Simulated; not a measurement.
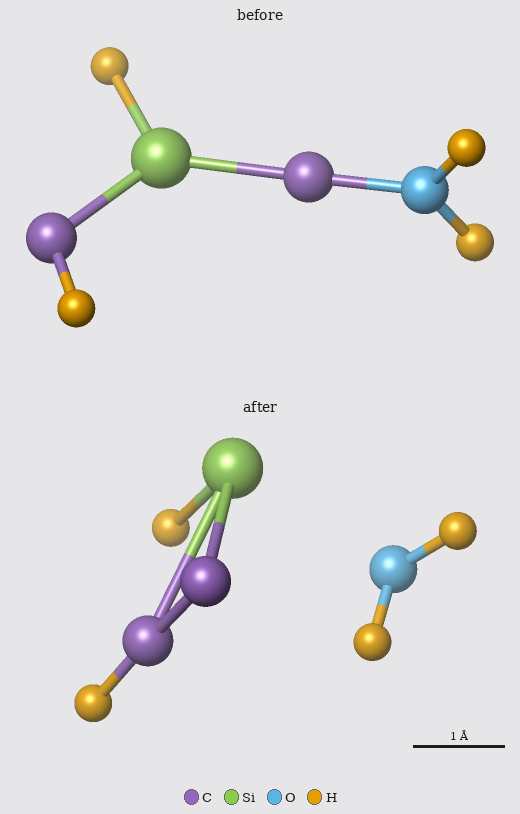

The structure of C$_{2}$H$_{4}$OSi before (top) and after (bottom) a relaxation, at one scale.

Style: ball-and-stick. Shown from a free direction.

It is one of the separated reactants of a reaction.

Level of theory: RKS PBE-D4/def2-SVP. Set-up: force threshold 0.03 eV/Å; at most 250 steps.

**Summarise the run.**

Over 39 accepted moves (42 points after the start) the energy falls by 165.7 kcal/mol. The largest force component goes from 2.6 to 0.014 eV/Å. The line search rejected the trial steps at points 30, 34, 41 of the run. The forces were under the threshold at step 35, but the run went on from there. The atom that moves furthest after the best rigid fit is a C atom (1.91 Å). Largest moves by element: C 1.91 Å, Si 1.24 Å, H 1.21 Å, O 0.76 Å. Some distances before and after: C–C 2.944 → 1.278 Å, C–O 1.309 → 2.861 Å, O–Si 2.979 → 2.143 Å, C–Si 1.634 → 2.220 Å. New bonds form: C–C (2.94 → 1.28 Å). Bonds break: C–O (1.31 → 2.86 Å). Bond angles that change, for instance: C–Si–C 126.0° → 34.8°, C–Si–H 108.8° → 71.2°, C–Si–H 125.2° → 106.0°. Groups turn about C–Si by about 175°.

The run behind this (8 atoms in its input) took 19 s of wall time on 2 threads of AMD EPYC 9B45. The command was `dft run in.yaml --threads 2 --pin off --events-out ev --progress --plain --max-ram 4352MiB`. The host was shared with other jobs. The program was a development build.
